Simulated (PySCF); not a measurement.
# C3H6O2: what the fields show

```yaml
atoms:
  - { symbol: C, position_ang: [-1.2933, 0.3125, 0.2092] }
  - { symbol: C, position_ang: [-0.2255, -0.7176, -0.1635] }
  - { symbol: C, position_ang: [1.1476, -0.1567, 0.1050] }
  - { symbol: O, position_ang: [1.8762, -0.4813, 1.0027] }
  - { symbol: O, position_ang: [1.4816, 0.7899, -0.7830] }
  - { symbol: H, position_ang: [-2.2827, -0.0921, 0.0129] }
  - { symbol: H, position_ang: [-1.2244, 0.5648, 1.2647] }
  - { symbol: H, position_ang: [-1.1632, 1.2187, -0.3770] }
  - { symbol: H, position_ang: [-0.3501, -1.6253, 0.4265] }
  - { symbol: H, position_ang: [-0.3014, -0.9558, -1.2250] }
  - { symbol: H, position_ang: [2.3568, 1.1535, -0.5763] }
```

Geometry: GFN2-xTB.

All numbers below come from PBE0/pcSseg-1, SCF density, gas phase, non-relativistic (PySCF 2.14.0).

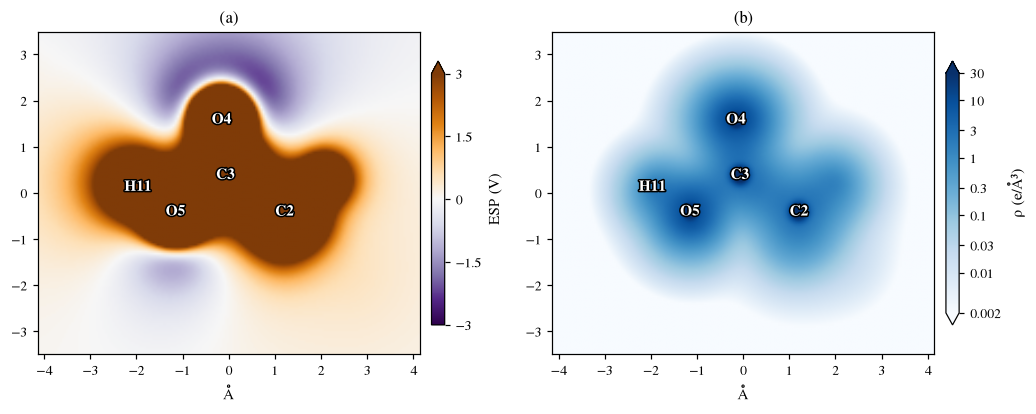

Figure 1. (a) electrostatic potential; (b) total electron density on the plane of atoms C2, C3 and O4.

What does the map show?

The section cuts through C, O and H sites.
C–O (1.20 Å): ρ is about 3.4 e/Å³ halfway.
C–C (1.51 Å): ρ is about 1.8 e/Å³ halfway.
O–H (0.97 Å): ρ is about 3.7 e/Å³ halfway.
C–O (1.34 Å): ρ is about 2.5 e/Å³ halfway.
In this plane, outside the dense part of the molecule, the potential is most negative (−2.2 V) near O4.

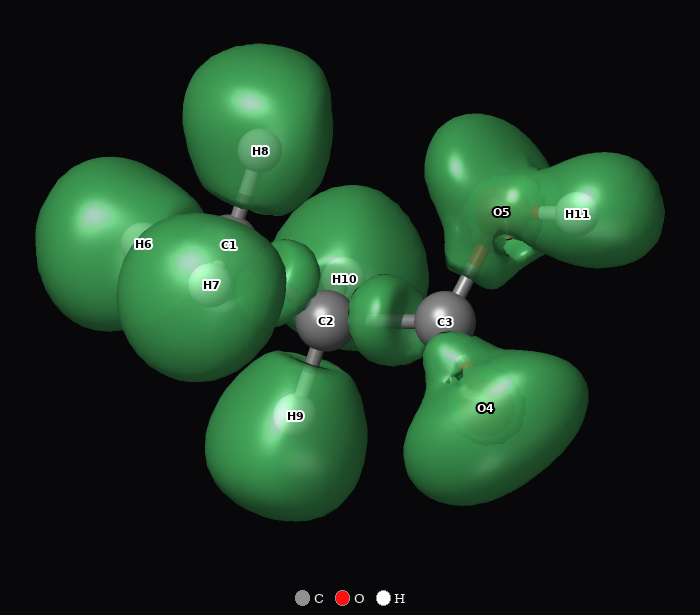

Figure 2. Isosurface of the electron localisation function at 0.75 (green), seen at a tilt. Only the valence region is drawn (cores and ρ < 0.01 e/Å³ removed).

Describe the localisation domains.

The ELF exceeds this value in two regions between bonded C–C atoms (shared pairs), five regions around hydrogen nuclei, one region on O in which the atom's valence shell and bonds are merged and one joined region spread over several atoms (H, O), in which their bonds and any lone pairs are merged. Profiles from the grid: C–O (1.20 Å): the ELF peaks at about 0.85 between the atoms; a multiple bond. C–C (1.51 Å): the ELF peaks at about 0.95 between the atoms; a covalent bond.

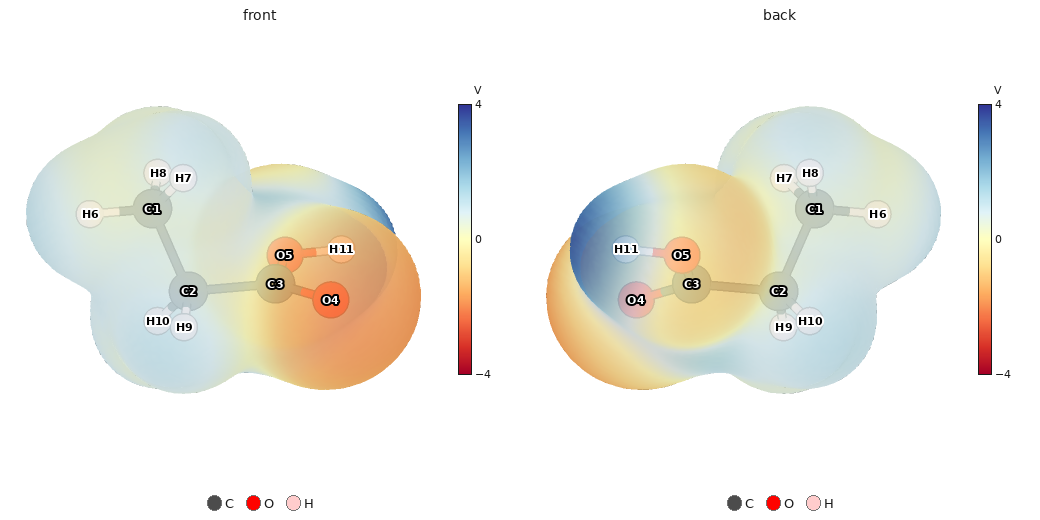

Figure 3. The electrostatic potential painted on the density surface at 0.004 e/bohr³, seen from the front and from behind; the colour scale runs from red (negative) to blue (positive).

Where is the surface potential most negative and most positive?

The most negative region (about −1.9 V) lies over O4, the most positive (about +3.4 V) over H11. O4 is a likely acceptor of a hydrogen bond.

How polar is the molecule by this calculation?

Its dipole moment is 1.86 D.

The PBE0/pcSseg-1 NMR shielding run behind this (11 atoms in its input) took 14 s of wall time on one thread of Arm Neoverse N1, with a peak memory of 0.51 GiB. The host was shared, so the time is rough.
